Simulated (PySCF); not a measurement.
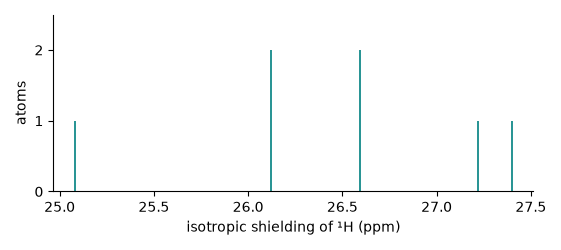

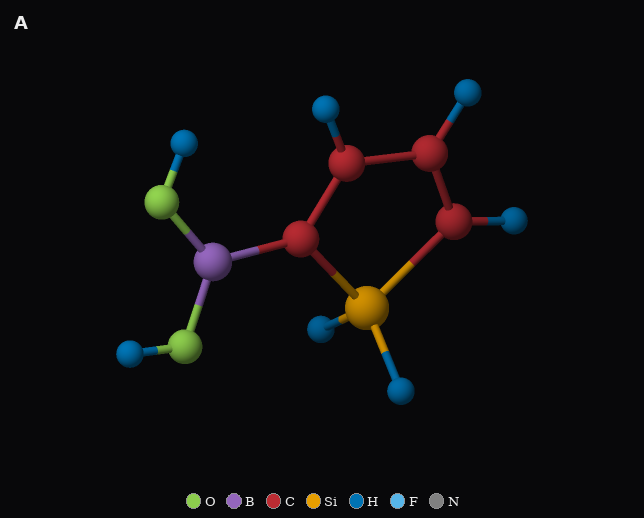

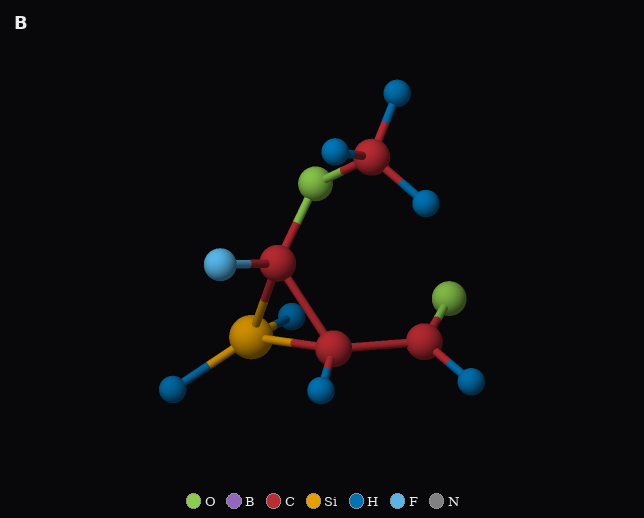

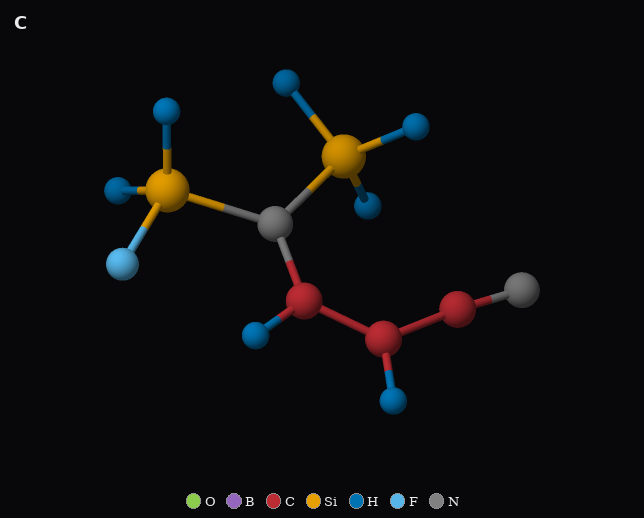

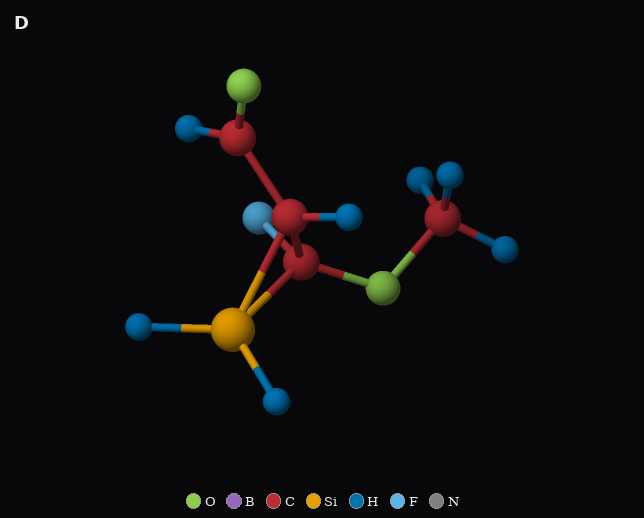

The sticks are computed shieldings of one of the molecules, for one fixed geometry (GFN2-xTB) with near-equal lines merged to their mean. Low shielding means a high chemical shift. Method: GIAO PBE0/pcSseg-1 NMR shielding, non-relativistic, gas phase (PySCF 2.14.0).

Match the spectrum to a structure.

Answer. C, `N#C/C=C\N([SiH3])[SiH2]F`. Its 7 H atoms give lines at 25.08, 26.12 (2 atoms), 26.59 (2 atoms), 27.22, 27.40 ppm.

The geometry is semi-empirical. Around Si such bond lengths and angles can be off by a tenth of an ångström or more and by several degrees, and values that hang on the shape move with them.

Run times: 4 timed runs behind this (PBE0/pcSseg-1 NMR shielding; inputs of 15 atoms) needed 29 to 39 s of wall time each, on one thread of various AMD EPYC and Intel Xeon processors. The hosts were shared, so the times are rough.
